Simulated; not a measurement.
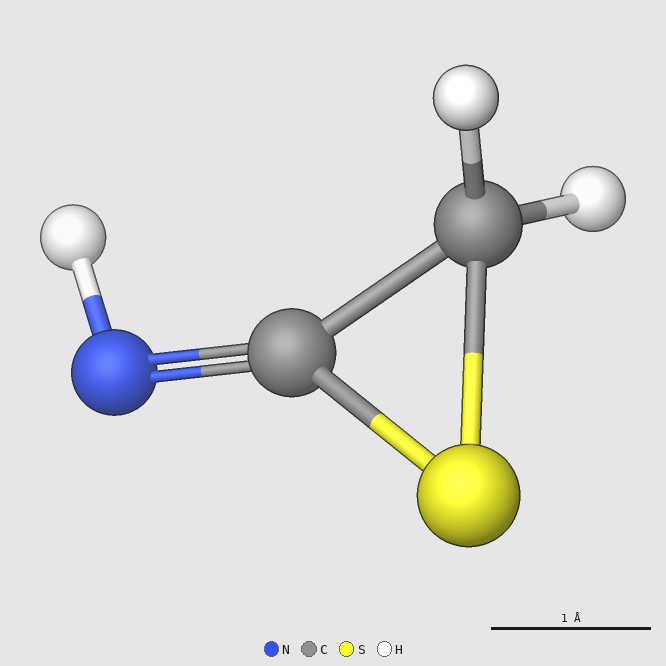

Starting geometry of the run.

Input file:

```yaml
crystal:
  periodic: [false, false, false]
  atoms:
    - {symbol: N, position_ang: [-1.383938, 0.467351, -0.889753]}
    - {symbol: C, position_ang: [-0.521432, -0.156586, -0.236674]}
    - {symbol: C, position_ang: [0.766165, -0.181488, 0.445473]}
    - {symbol: S, position_ang: [-0.236261, -1.730277, 0.421036]}
    - {symbol: H, position_ang: [-1.089949, 1.431126, -1.047192]}
    - {symbol: H, position_ang: [1.672939, -0.201843, -0.151778]}
    - {symbol: H, position_ang: [0.853676, 0.303717, 1.413087]}
basis:
  gaussian: {orbitals: def2-SVP}
hamiltonian: {xc: {name: revPBE}, dispersion: d3bj}
md: {timestep: 2 fs, n_steps: 20, ensemble: nvt_langevin, temperature: 300, initial_velocities: maxwell_boltzmann, friction: 0.01, seed: 989}
```

It was started with:

```sh
dft run in.yaml --threads 2 --pin off --events-out ev --progress --plain --max-ram 4352MiB
```

Result (its end):

```
mean field -14437.77711898 eV, -530.5785228459 hartree, gradient 2.8e-5 eV, S^2 0.000000; 1 other end points of the search recorded, 0 dependent functions left out
the calculation of the forces begins
reference -14437.77715197 eV, -530.5785240581 hartree; 19, 19 occupied and 56, 56 virtual orbitals, 867 factors
md step    20: t =    40.00 fs  T =   298.4 K  F+E_penalty+E_count = -14438.14760132 eV  E_kin = 0.270009 eV  (30 SCF iters, 3 dispersion substeps)
Total energy: -14438.14763430 eV, -530.5921390327 hartree
Atom 0 at    -1.487405     0.350086    -0.905188 Å, force    -0.151505     0.622684    -0.822191 eV/Å
Atom 1 at    -0.531006    -0.196469    -0.296796 Å, force    -1.280397    -0.244608     0.252133 eV/Å
Atom 2 at     0.697306    -0.169272     0.425847 Å, force     2.224765    -0.159720    -1.483598 eV/Å
Atom 3 at    -0.205393    -1.765138     0.455857 Å, force    -0.199242    -0.562145     0.149064 eV/Å
Atom 4 at    -1.223208     1.327515    -1.165989 Å, force    -0.178648    -0.245589     0.223754 eV/Å
Atom 5 at     1.625877    -0.149868    -0.202928 Å, force    -0.213585    -0.165188     0.215106 eV/Å
Atom 6 at     0.860352     0.395528     1.312842 Å, force    -0.201388     0.754565     1.465733 eV/Å
Dipole moment:     0.442603     0.368209     0.090713 e Å
```

The run converged.

Cost: the run behind this (7 atoms in its input) needed 22 s of wall time on 2 threads of Arm Neoverse V1. The host was shared, so the time is rough. The program was a development build.
